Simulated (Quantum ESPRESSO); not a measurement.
# Band gap under strain: stanene monolayer

Runs of stanene monolayer, by PBE in Quantum ESPRESSO; each point is a run of its own. Spin–orbit coupling is left out.

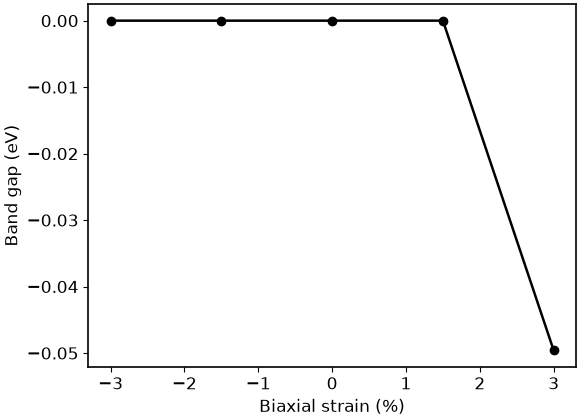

The gap is 0.00 eV in the starting cell, from which the strain counts, 0.00 eV at −3 % and −0.05 eV at +3 %. The gaps are taken between the mesh's k-points, so a finer mesh can make them a little smaller.

| Biaxial strain (%) | Band gap (eV) |
| --- | --- |
| −3 | 0 |
| −1.5 | 0 |
| 0 | 0 |
| 1.5 | 0 |
| 3 | −0.0496 |

Values given without a source come from calculations.

The run (Quantum ESPRESSO, whole script of 5 runs, PBE, Sn, k-mesh 12×12×1, cutoff 40 Ry) took 3.4 min on 4 MPI ranks of Arm Neoverse V2, shared host.

[This study's Quantum ESPRESSO runs used version 7.5.]
